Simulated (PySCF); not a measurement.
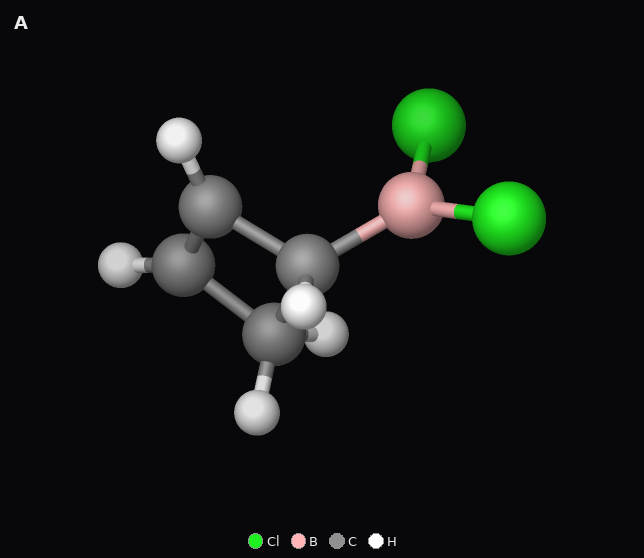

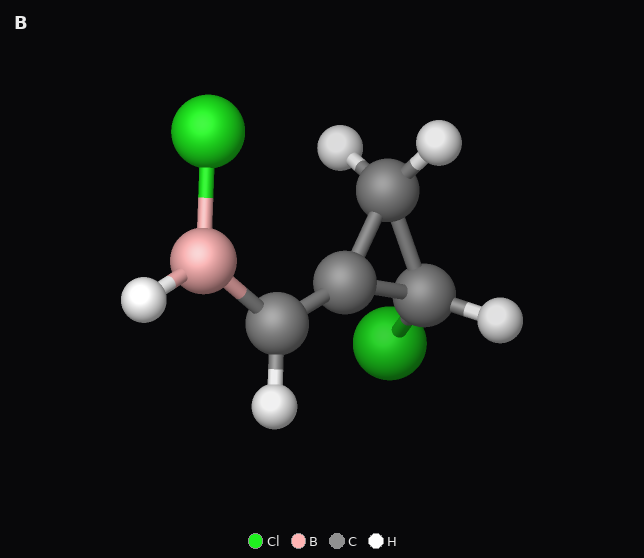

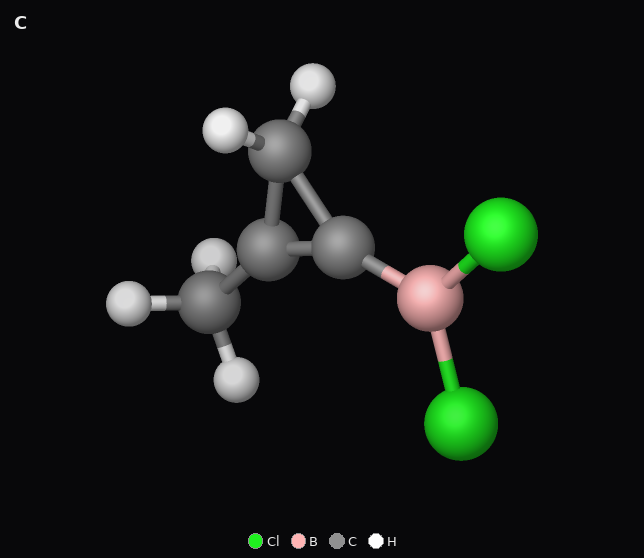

3 stationary structures of one formula. Geometries: GFN2-xTB. Electronic energies: PBE0/pcSseg-1 (PySCF 2.14.0), without zero-point energy. No frequency run is at hand to confirm each as a minimum. Each is one conformer, not always the lowest.

Are they conformers, stereoisomers or constitutional isomers?

Answer. They are constitutional isomers of C4H5BCl2: A `ClB(Cl)[C@H]1C=CC1`, B `ClB/C=C1\C[C@@H]1Cl`, C `CC1=C(B(Cl)Cl)C1`.

Which is lowest in energy, and by how much?

Answer. A is lowest; C lies 0.321 eV above it, B lies 1.656 eV above it.

The geometry is semi-empirical. Around B such bond lengths and angles can be off by a tenth of an ångström or more and by several degrees, and values that hang on the shape move with them.

Cost: 3 timed runs behind this (PBE0/pcSseg-1 NMR shielding; inputs of 12 atoms) needed 19 to 25 s of wall time each, on one thread of Arm Neoverse V1. The hosts were shared with other jobs.
